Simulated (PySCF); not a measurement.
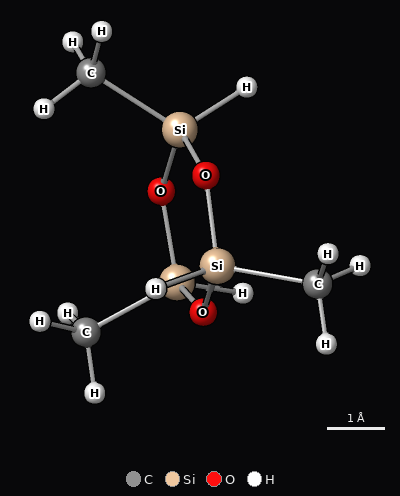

**Figure 1.** The input geometry (ball-and-stick view, seen at a tilt). Bond lengths as drawn: C–H 1.08 to 1.09 Å, C–Si 1.89 Å, H–Si 1.46 Å and O–Si 1.63 Å.

Run report: C$_{3}$H$_{12}$O$_{3}$Si$_{3}$, NMR shielding calculation

- system: C$_{3}$H$_{12}$O$_{3}$Si$_{3}$
- method: GIAO X3LYP/pcSseg-1 NMR shielding, non-relativistic, IEF-PCM dimethylsulfoxide (PySCF 2.14.0)

The geometry comes from this level: GFN2-xTB. Figures and captions count atoms from 1; the log counts them from 0 in places.

The input
```
{"job": {"xc": "X3LYP", "basis": "pcSseg-1", "solvent": "dimethylsulfoxide", "kind": "nmr", "pop": false}, "charge": 0, "multiplicity": 1}
C      3.226031    -0.745752    -0.406765
Si     1.539248    -0.606500     0.426529
O      1.096307     0.959021     0.497753
Si    -0.225692     1.725375    -0.065471
C     -1.133455     2.556325     1.365098
O     -1.214357     0.628264    -0.751566
Si    -0.968337    -0.938397    -1.121629
C     -2.394332    -1.960749    -0.427094
O      0.432279    -1.422230    -0.446073
H      3.218003    -0.342850    -1.415897
H      3.976089    -0.206618     0.161384
H      3.537228    -1.782989    -0.464420
H      1.435198    -1.118020     1.789549
H      0.246924     2.591243    -1.140651
H     -0.493477     3.289336     1.843789
H     -1.445986     1.841581     2.121606
H     -2.017861     3.072279     1.007712
H     -0.753314    -0.998080    -2.563612
H     -2.481181    -1.862336     0.651600
H     -2.252568    -3.011401    -0.655181
H     -3.335665    -1.650561    -0.867311
```

The first line tells a small driver script what to run in PySCF; the rest is the geometry in Å.

Machine: 1 CPU thread, shared host.

Launched with:
```bash
OMP_NUM_THREADS=1 python <driver script> task.json out
```

Log
```
coarse grid: 18832 points
cycle   1  E = -1215.3078553369  dE =  1.252e+00  |g| = 1.418e+00  |ddm| = 4.283e+00
cycle   2  E = -1214.8529753309  dE =  4.549e-01  |g| = 2.106e+00  |ddm| = 2.670e+00
cycle   3  E = -1215.6558780116  dE = -8.029e-01  |g| = 1.748e-01  |ddm| = 1.885e+00
cycle   4  E = -1215.6617210629  dE = -5.843e-03  |g| = 5.999e-02  |ddm| = 1.787e-01
cycle   5  E = -1215.6626107493  dE = -8.897e-04  |g| = 6.983e-03  |ddm| = 4.764e-02
cycle   6  E = -1215.6626218261  dE = -1.108e-05  |g| = 1.081e-03  |ddm| = 9.203e-03
cycle   7  E = -1215.6626220761  dE = -2.500e-07  |g| = 1.340e-04  |ddm| = 1.314e-03
final grid: 167496 points
cycle   8  E = -1215.7486028599  dE = -2.712e-05  |g| = 7.585e-03  |ddm| = 1.805e-02
cycle   9  E = -1215.7485929245  dE =  9.935e-06  |g| = 1.023e-02  |ddm| = 1.191e-02
cycle  10  E = -1215.7486152746  dE = -2.235e-05  |g| = 1.014e-03  |ddm| = 7.230e-03
cycle  11  E = -1215.7486154512  dE = -1.766e-07  |g| = 1.898e-04  |ddm| = 9.237e-04
cycle  12  E = -1215.7486154583  dE = -7.069e-09  |g| = 4.252e-05  |ddm| = 1.700e-04
cycle  13  E = -1215.7486154586  dE = -3.015e-10  |g| = 1.031e-05  |ddm| = 4.116e-05
```

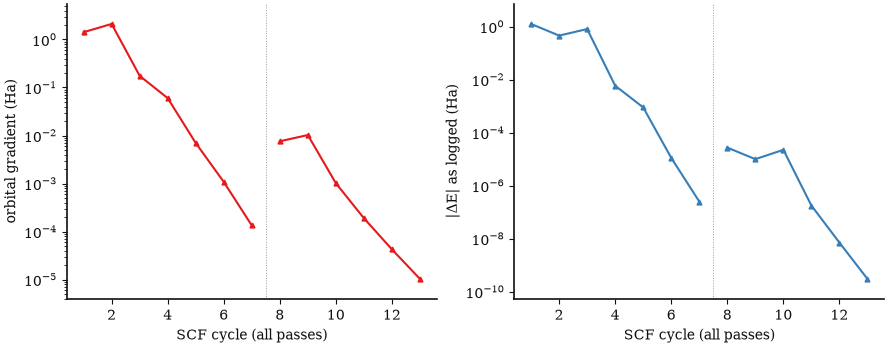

**Figure 2.** Convergence of the self-consistent field: orbital gradient and size of the energy change against the SCF cycle. The dotted line marks the change from a coarse to the final integration grid. The first 7 cycles use a coarse grid, the final grid takes over at cycle 8, and the field converges after 13 cycles in all.

```
converged SCF energy = -1215.7486154586

GIAO shielding tensors (ppm)
atom      isotropic    diamagn.    paramagn.     s11        s22        s33       span
  0 C      180.593     254.123     -73.530    173.982    174.572    193.225     19.243
  1 Si     366.257     884.135    -517.879    336.329    347.313    415.128     78.799
  2 O      231.088     407.516    -176.428    191.344    229.912    272.010     80.667
  3 Si     366.134     883.836    -517.702    336.550    346.757    415.094     78.544
  4 C      180.453     254.600     -74.147    173.911    174.391    193.057     19.146
  5 O      230.676     407.487    -176.810    189.728    228.930    273.371     83.643
  6 Si     366.133     883.828    -517.695    336.522    346.780    415.098     78.576
  7 C      180.453     254.569     -74.116    173.911    174.390    193.059     19.148
  8 O      231.093     407.510    -176.416    191.340    229.940    272.001     80.661
  9 H       31.320      32.464      -1.144     27.238     29.807     36.916      9.678
 10 H       31.554      29.356       2.198     27.306     28.981     38.373     11.067
 11 H       31.555      29.333       2.222     27.307     28.980     38.377     11.069
 12 H       26.697      32.793      -6.096     23.485     24.344     32.263      8.778
 13 H       26.681      31.510      -4.829     23.331     24.182     32.531      9.200
 14 H       31.560      29.592       1.969     27.283     28.934     38.464     11.181
 15 H       31.335      34.000      -2.666     27.299     29.983     36.723      9.424
 16 H       31.546      29.594       1.952     27.356     28.950     38.331     10.975
 17 H       26.681      31.494      -4.813     23.329     24.184     32.529      9.200
 18 H       31.335      33.996      -2.661     27.298     29.982     36.724      9.427
 19 H       31.561      29.552       2.009     27.284     28.931     38.467     11.184
 20 H       31.546      29.578       1.968     27.357     28.954     38.328     10.971
```

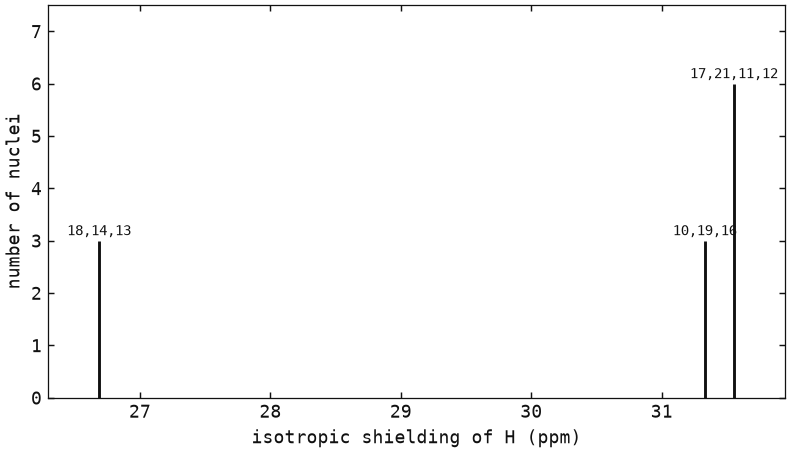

**Figure 3.** Isotropic shieldings of the hydrogen nuclei in this fixed geometry, labelled by atom number; shielding grows to the right, so chemical shift grows to the left. The least shielded is H18 (26.7 ppm), the most shielded H20 (31.6 ppm).

Key numbers

```tsv
quantity	value
outcome	converged
total energy	−1215.748615 hartree
HOMO	−7.76 eV
LUMO	1.22 eV
dipole moment	0.56 D
isotropic shielding, C	180.5 to 180.6 ppm
isotropic shielding, Si	366.1 to 366.3 ppm
isotropic shielding, O	230.7 to 231.1 ppm
isotropic shielding, H	26.7 to 31.6 ppm
wall time	43 s
peak memory	1.4 GiB
```

Hardware: one thread of Intel Xeon 6975P-C. The machine was shared with other jobs.
